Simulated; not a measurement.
# C6H8 (SMILES CC=C=C=CC) at HF/6-31G(d) (spherical functions)

Aim: the electronic atomisation energy of C6H8 at HF/6-31G* (spherical functions), from 3 runs. 

The results are computed with an electronic-structure code.

8 further runs of the same task are left out: 8 set aside as unsound or not needed.

## (1) The structure to begin with

The species is C6H8 (14 atoms), meant as a singlet with charge 0. As SMILES, `CC=C=C=CC`. Geometry: relaxed at PBE0-D4/def2-TZVP.

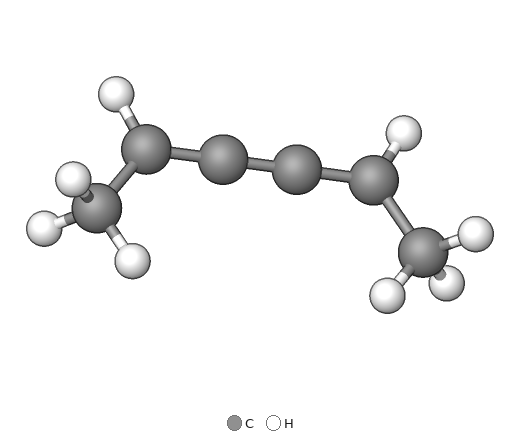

The structure, seen from a chosen angle (carbon grey, hydrogen white).

## (2) The energy at HF/6-31G(d) (spherical functions)

in.yaml reads:

```yaml
crystal:
  periodic: [false, false, false]
  atoms:
    - {symbol: C, position_ang: [2.751990, 0.646710, 0.298930]}
    - {symbol: C, position_ang: [1.919740, -0.574760, 0.509220]}
    - {symbol: C, position_ang: [0.624820, -0.643510, 0.299360]}
    - {symbol: C, position_ang: [-0.621200, -0.706280, 0.096480]}
    - {symbol: C, position_ang: [-1.916160, -0.768100, -0.115310]}
    - {symbol: C, position_ang: [-2.754700, 0.369300, -0.597000]}
    - {symbol: H, position_ang: [3.542990, 0.454950, -0.433430]}
    - {symbol: H, position_ang: [2.147980, 1.482550, -0.053250]}
    - {symbol: H, position_ang: [3.247990, 0.942290, 1.229210]}
    - {symbol: H, position_ang: [2.432070, -1.468470, 0.862190]}
    - {symbol: H, position_ang: [-2.423610, -1.713320, 0.071340]}
    - {symbol: H, position_ang: [-3.545420, 0.600070, 0.124330]}
    - {symbol: H, position_ang: [-3.251290, 0.112860, -1.538510]}
    - {symbol: H, position_ang: [-2.155190, 1.265720, -0.753570]}
basis:
  gaussian:
    orbitals: 6-31G_st_-spherical.json
accuracy: high
hamiltonian:
  xc: hf
output: {orbitals: {seedname: orbitals}}
```

The basis set 6-31G* is read from a file made from the Basis Set Exchange's data (not shown).

Launch:

```
$ dft run in.yaml --threads 1 --pin off --max-ram 2610MiB --events-out events.jsonl --progress --plain --runs-dir runs
```

What it wrote:

```text
Warning: RAYON_NUM_THREADS=1 ignored (pool sized by the plan → 1); use --threads N
Functional definition: HF
  name "HF"
  exchange = exact_x
  correlation = 0
2439 factors; integrals over basis functions are off by at most 2.4e-8 eV
mean field evaluation 1: about -6303.8447 eV, gradient 2.8e1 eV
mean field evaluation 2: about -6303.8470 eV, gradient 2.8e1 eV
mean field evaluation 4: about -6306.6813 eV, gradient 3.2e0 eV
mean field evaluation 8: about -6306.7187 eV, gradient 1.9e-4 eV
mean field -6306.71867419 eV, -231.7676364290 hartree, gradient 8.4e-8 eV, S^2 0.000000; 0 other end points of the search recorded, 0 dependent functions left out
reference -6306.71867419 eV, -231.7676364290 hartree; 22, 22 occupied and 78, 78 virtual orbitals, 2439 factors
Total energy: -6306.71867419 eV, -231.7676364290 hartree
```

It took 4.2 s on 1 thread of Arm Neoverse V1, shared host; peak memory 0.31 GiB.

## (3) The C atom, same level

input.yaml reads:

```yaml
crystal:
  periodic: [false, false, false]
  atoms:
    - {symbol: C, position_ang: [0.000000, 0.000000, 0.000000]}
basis:
  gaussian: {orbitals: 6-31G_st_-spherical.json}
magnetization: {spin_polarized: true, initial_magnetization: 2}
hamiltonian: {xc: hf}
accuracy: high
```

The basis set 6-31G* is read from a file made from the Basis Set Exchange's data (not shown).

Run the same way, it converges to -37.68058 Eh (log not shown).

## (4) The H atom at the same level

in.yaml reads:

```yaml
crystal:
  periodic: [false, false, false]
  atoms:
    - {symbol: H, position_ang: [0.000000, 0.000000, 0.000000]}
basis:
  gaussian:
    orbitals: "6-31G*"
accuracy: high
magnetization:
  spin_polarized: true
  initial_magnetization: 1
hamiltonian:
  xc: hf
total_charge: 0
```

Run the same way, it converges to -0.49823 Eh (log not shown).

## (5) Results

At HF/6-31G* (spherical functions):

```
                     quantity          value
       molecule: total energy  -231.76764 Eh
        molecule: HOMO energy       -8.25 eV
        molecule: LUMO energy        2.93 eV
      molecule: HOMO–LUMO gap       11.18 eV
         C atom: total energy   -37.68058 Eh
                 C atom: ⟨S²⟩          2.005
         H atom: total energy    -0.49823 Eh
                 H atom: ⟨S²⟩          0.750
electronic atomisation energy      46.213 eV
```

**Reading.** Taking the molecule apart into free atoms costs 46.21 eV (1066 kcal/mol), before zero-point energy and without spin-orbit coupling. Hartree–Fock lacks the correlation of the bonding pairs, which as a rule makes this value much too low; in minimal bases other errors can mask that.
